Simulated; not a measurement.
# Electrostatic potential of Ba/Ir(111)

A slab of Ba/Ir(111) between vacuum on both sides (PBE, 6 × 6 k-points in the plane). The curve is the electrostatic potential energy of an electron, averaged over planes parallel to the surface; zero is the Fermi level.

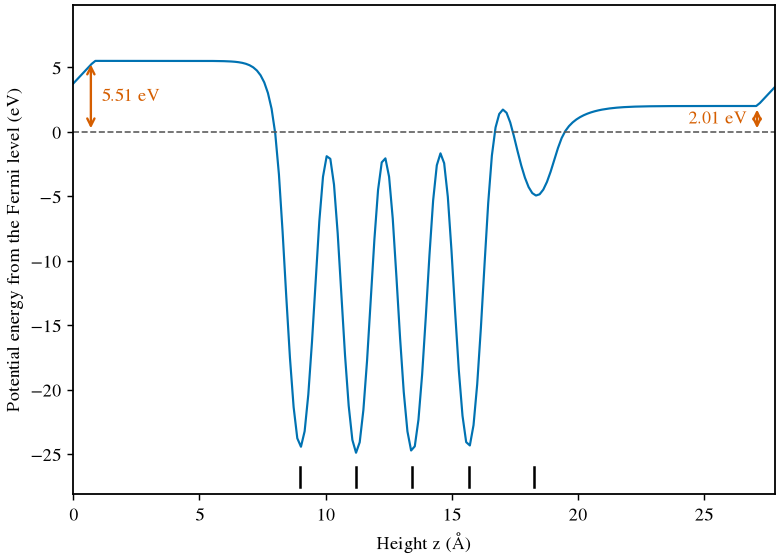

Away from the slab the potential is flat, and its height above the Fermi level is the work function: 2.01 eV on the upper face and 5.51 eV on the lower one. The difference of 3.50 eV is the step that the slab's dipole makes between its two sides. The kink at the cell's edge is the counter-step of the dipole correction. The ticks at the foot mark the five atomic layers, the adsorbate among them, 9.3 Å from the first to the last. There is one Ba atom to 25.5 Å² of surface. Ba sits on the upper face alone, in fcc hollows; whether it would rather sit elsewhere isn't told here. The lower face is bare. Near the atoms the curve depends on how their cores are smoothed; only its flat parts count here. With so few layers the work function can still change by about a tenth of an eV as the slab grows.

Unless a measurement is named, the values are calculated.

Run time: 3.6 min on 4 threads of Arm Neoverse V1, shared host (relaxation of atoms and DOS, PBE, BaIr16, 17 atoms, k-mesh 6×6×1, cutoff 420 eV).
